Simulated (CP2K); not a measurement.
# GaSiH4OF (SMILES [F][GaH][O][SiH3]): PBE/DZVP-MOLOPT-SR-GTH (core potential)

What is the energy change on altering one bond length of GaSiH4OF at PBE/DZVP-MOLOPT-SR-GTH (core potential)? 

The calculation is run with CP2K 2026.2.

1 further run of the same task is left out (set aside as unsound or not needed).

### Step 1. The structure to begin with

The species is GaSiH4OF (8 atoms), meant as a singlet with charge 0. SMILES: `[F][GaH][O][SiH3]`. The coordinates come from a PBE0-D4/def2-TZVP relaxation. This is one conformer, not always the lowest.

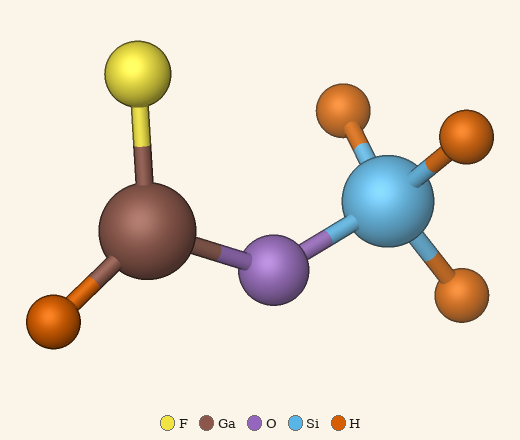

The structure, seen from a chosen angle (fluorine yellow, gallium brown, oxygen purple, silicon blue, hydrogen orange).

### Step 2. The energy at PBE/DZVP-MOLOPT-SR-GTH (core potential)

File mol.inp:

```
&GLOBAL
  PROJECT mol
  RUN_TYPE ENERGY
  PRINT_LEVEL MEDIUM
&END
&FORCE_EVAL
  METHOD QS
  &DFT
    BASIS_SET_FILE_NAME BASIS_MOLOPT
    POTENTIAL_FILE_NAME GTH_POTENTIALS
    CHARGE 0
    MULTIPLICITY 1
    &QS
      METHOD GPW
      EPS_DEFAULT 1.0E-10
    &END
    &MGRID
      CUTOFF 400
      REL_CUTOFF 50
      NGRIDS 4
    &END
    &POISSON
      PERIODIC NONE
      POISSON_SOLVER MULTIPOLE
    &END
    &SCF
      SCF_GUESS ATOMIC
      EPS_SCF 1.0E-06
      MAX_SCF 80
      ADDED_MOS 3
      &DIAGONALIZATION
        ALGORITHM STANDARD
      &END
      &MIXING
        METHOD BROYDEN_MIXING
        ALPHA 0.3
        NBUFFER 8
      &END
    &END
    &XC
      &XC_FUNCTIONAL PBE
      &END
    &END
    &PRINT
      &MOMENTS
        PERIODIC F
        REFERENCE COM
        MAX_MOMENT 1
      &END
      &MO ON
        ENERGIES T
        OCCUPATION_NUMBERS T
        NDIGITS 6
        &EACH
          QS_SCF 0
        &END
        ADD_LAST NUMERIC
      &END
      &HIRSHFELD OFF
      &END
    &END
  &END
  &SUBSYS
    &CELL
      ABC [angstrom] 11.6 10.9 10.4
      PERIODIC NONE
    &END
    &COORD
      UNIT bohr
      F      1.6196843     2.7816769     3.4888124
      Ga     2.5018084     2.3058438     0.3354264
      O      0.6088698     0.0468652    -1.2169836
      Si    -1.8005311    -1.7873030    -0.5652171
      H      4.7112762     3.7495946    -0.8751322
      H     -2.4330224    -3.2450377    -2.8784308
      H     -1.1689846    -3.5797082     1.5059227
      H     -4.0389116    -0.2717426     0.2056022
    &END
    &TOPOLOGY
      &CENTER_COORDINATES
      &END
    &END
    &KIND F
      BASIS_SET DZVP-MOLOPT-SR-GTH-q7
      POTENTIAL GTH-PBE-q7
    &END
    &KIND Ga
      BASIS_SET DZVP-MOLOPT-SR-GTH-q13
      POTENTIAL GTH-PBE-q13
    &END
    &KIND O
      BASIS_SET DZVP-MOLOPT-SR-GTH-q6
      POTENTIAL GTH-PBE-q6
    &END
    &KIND Si
      BASIS_SET DZVP-MOLOPT-SR-GTH-q4
      POTENTIAL GTH-PBE-q4
    &END
    &KIND H
      BASIS_SET DZVP-MOLOPT-SR-GTH-q1
      POTENTIAL GTH-PBE-q1
    &END
  &END
&END
```

On the command line:

```sh
$ OMP_NUM_THREADS=1 cp2k.psmp -i mol.inp -o mol.out
```

Standard output:

```text
CP2K| version string:                                       CP2K version 2026.2
[...]
 GLOBAL| Method name                                                        CP2K
[...]
 GLOBAL| Run type                                                         ENERGY
[...]
 DFT| Spin restricted Kohn-Sham (RKS) calculation                            RKS
 DFT| Multiplicity                                                             1
[...]
 DFT| Charge                                                                   0
[...]
 FUNCTIONAL| PBE:
 QS| Method:                                                                 GPW
[...]
 QS| Density cutoff [a.u.]:                                                200.0
[...]
 QS| Relative density cutoff [a.u.]:                                        25.0
[...]
                             - Atoms:                                          8
[...]
                             - Spherical basis functions:                     84
[...]
 Number of electrons:                                                         34
[...]
     1 NoMix/Diag. 0.30E+00    1.3     1.20316336      -120.5266725370 -1.21E+02
[...]
    21 Broy./Diag. 0.30E+00    1.7     0.00000022      -121.1798834009 -1.60E-06
  *** SCF run converged in    21 steps ***
[...]
  Overlap energy of the core charge distribution:               0.00000026051562
  Self energy of the core charge distribution:               -219.03244604413425
  Core Hamiltonian energy:                                     63.56163400767619
  Hartree energy:                                              55.31064643193351
  Exchange-correlation energy:                                -21.01971805690952
  Total energy:                                              -121.17988340091844
[...]
                     Mulliken Population Analysis
 #  Atom  Element  Kind  Atomic population                           Net charge
       1     F        1          7.374188                             -0.374188
       2     Ga       2         12.490971                              0.509029
       3     O        3          6.464579                             -0.464579
       4     Si       4          3.940236                              0.059764
       5     H        5          0.891948                              0.108052
       6     H        5          0.944968                              0.055032
       7     H        5          0.946454                              0.053546
       8     H        5          0.946658                              0.053342
 # Total charge                             34.000000                  0.000000
[...]
  Dipole moment [Debye]
    X=  0.1134961E+01 Y=  0.4819267E+00 Z= -0.1297739E+01  Total=      1.7901163
 ENERGY| Total FORCE_EVAL ( QS ) energy [hartree]           -121.179883400918442
[...]
```

Wall time 36 s (1 thread of Arm Neoverse V2, shared host); peak memory 1.7 GiB.

### Step 3. The distorted shape

File molecule.xyz:

```xyz
8

F      1.048378     1.617611     1.794457
Ga     1.515178     1.365811     0.125757
O      0.513478     0.170411    -0.695743
Si    -0.952800    -0.945800    -0.299100
H      2.684378     2.129811    -0.514843
H     -1.287500    -1.717200    -1.523200
H     -0.618600    -1.894300     0.796900
H     -2.137300    -0.143800     0.108800
```

Changes to mol.inp since step 2:

```diff
@@ -1,3 +1,3 @@
 &GLOBAL
-  PROJECT mol
+  PROJECT_NAME mol
   RUN_TYPE ENERGY
@@ -5,4 +5,5 @@
 &END
+
 &FORCE_EVAL
-  METHOD QS
+  METHOD QUICKSTEP
   &DFT
@@ -10,4 +11,2 @@
     POTENTIAL_FILE_NAME GTH_POTENTIALS
-    CHARGE 0
-    MULTIPLICITY 1
     &QS
@@ -28,3 +27,3 @@
       EPS_SCF 1.0E-06
-      MAX_SCF 80
+      MAX_SCF 150
       ADDED_MOS 3
@@ -34,5 +33,5 @@
       &MIXING
-        METHOD BROYDEN_MIXING
-        ALPHA 0.3
-        NBUFFER 8
+        METHOD PULAY_MIXING
+        ALPHA 0.4
+        NBUFFER 4
       &END
@@ -64,17 +63,8 @@
     &CELL
-      ABC [angstrom] 11.6 10.9 10.4
+      ABC 11.8 11 10.3
       PERIODIC NONE
     &END
-    &COORD
-      UNIT bohr
-      F      1.6196843     2.7816769     3.4888124
-      Ga     2.5018084     2.3058438     0.3354264
-      O      0.6088698     0.0468652    -1.2169836
-      Si    -1.8005311    -1.7873030    -0.5652171
-      H      4.7112762     3.7495946    -0.8751322
-      H     -2.4330224    -3.2450377    -2.8784308
-      H     -1.1689846    -3.5797082     1.5059227
-      H     -4.0389116    -0.2717426     0.2056022
-    &END
     &TOPOLOGY
+      COORD_FILE_NAME molecule.xyz
+      COORD_FILE_FORMAT XYZ
       &CENTER_COORDINATES
```

On the command line:

```sh
$ OMP_NUM_THREADS=1 cp2k.psmp -i mol.inp > mol.out 2>&1
```

Standard output (excerpt; [...] marks lines left out):

```text
CP2K| version string:                                       CP2K version 2026.2
[...]
 GLOBAL| Method name                                                        CP2K
[...]
 GLOBAL| Run type                                                         ENERGY
[...]
 DFT| Spin restricted Kohn-Sham (RKS) calculation                            RKS
 DFT| Multiplicity                                                             1
[...]
 DFT| Charge                                                                   0
[...]
 FUNCTIONAL| PBE:
 QS| Method:                                                                 GPW
[...]
 QS| Density cutoff [a.u.]:                                                200.0
[...]
 QS| Relative density cutoff [a.u.]:                                        25.0
[...]
                             - Atoms:                                          8
[...]
                             - Spherical basis functions:                     84
[...]
 Number of electrons:                                                         34
[...]
     1 NoMix/Diag. 0.40E+00    1.4     1.18606395      -120.4573848382 -1.20E+02
[...]
    22 Pulay/Diag. 0.40E+00    1.5     0.00000052      -121.1624107029  1.42E-05
  *** SCF run converged in    22 steps ***
[...]
  Overlap energy of the core charge distribution:               0.00000025463874
  Self energy of the core charge distribution:               -219.03244604413425
  Core Hamiltonian energy:                                     63.26414984718775
  Hartree energy:                                              55.54453169697893
  Exchange-correlation energy:                                -20.93864645755750
  Total energy:                                              -121.16241070288632
[...]
                     Mulliken Population Analysis
 #  Atom  Element  Kind  Atomic population                           Net charge
       1     F        1          7.381906                             -0.381906
       2     Ga       2         12.517101                              0.482899
       3     O        3          6.535391                             -0.535391
       4     Si       4          3.850040                              0.149960
[...]
  Dipole moment [Debye]
    X=  0.7937490E-01 Y= -0.4266479E+00 Z= -0.1271136E+01  Total=      1.3431740
 ENERGY| Total FORCE_EVAL ( QS ) energy [hartree]           -121.162410702886319
[...]
```

Run time: 35 s. Hardware: 1 thread of Arm Neoverse V2, shared host; peak memory 1.3 GiB.

### Step 4. Results

Level: PBE/DZVP-MOLOPT-SR-GTH (core potential).

| quantity | value |
| --- | --- |
| first shape: total energy | -121.17988 Eh |
| first shape: dipole moment | 1.79 D |
| first shape: HOMO energy | -7.37 eV |
| first shape: LUMO energy | -1.94 eV |
| first shape: HOMO–LUMO gap | 5.43 eV |
| distorted shape: total energy | -121.16241 Eh |
| distorted shape: dipole moment | 1.34 D |
| distorted shape: HOMO energy | -7.25 eV |
| distorted shape: LUMO energy | -1.85 eV |
| distorted shape: HOMO–LUMO gap | 5.40 eV |
| energy change with the O3–Si4 bond stretched from 1.639 to 1.885 Å | 0.475 eV |

In words: With the O3–Si4 bond stretched from 1.639 to 1.885 Å the energy rises by 0.48 eV (45.9 kJ/mol). The first shape isn't relaxed at this level, so the change isn't measured from a minimum.
